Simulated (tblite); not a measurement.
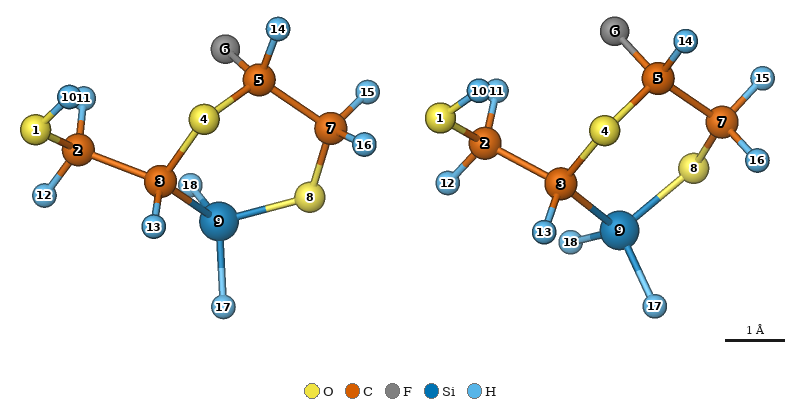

Two geometries of C₄H₉FO₃Si, drawn at one scale. One is the start of a relaxation, the other its converged end. Style: ball-and-stick. Shown at a tilt.

These are results of tblite, GFN2-xTB geometry optimisation, gas phase, not measurements. 

### Which of the two is the end point?

The left one is the relaxed one. Over 120 geometry steps the energy falls by 37.1 kJ/mol. The largest move after the best rigid fit is that of H18, 1.03 Å. By element the largest moves are H 1.03 Å, O 0.82 Å, F 0.67 Å, C 0.25 Å, Si 0.16 Å. Among the contacts that change: C5–Si9 3.104 → 2.879 Å, O4–C5 1.438 → 1.361 Å, O8–Si9 1.672 → 1.627 Å, O1–C2 1.446 → 1.405 Å. Among the angles between lasting bonds that change: C7–O8–Si9 116.5° → 123.4°, O8–Si9–H17 107.5° → 101.6°, H17–Si9–H18 110.8° → 116.3°. Groups turn about O8–Si9 by about 65°, C7–O8 by about 50°, C3–Si9 by about 45°. Cost: 1 s on 1 thread of Arm Neoverse V1, with other jobs on the host.
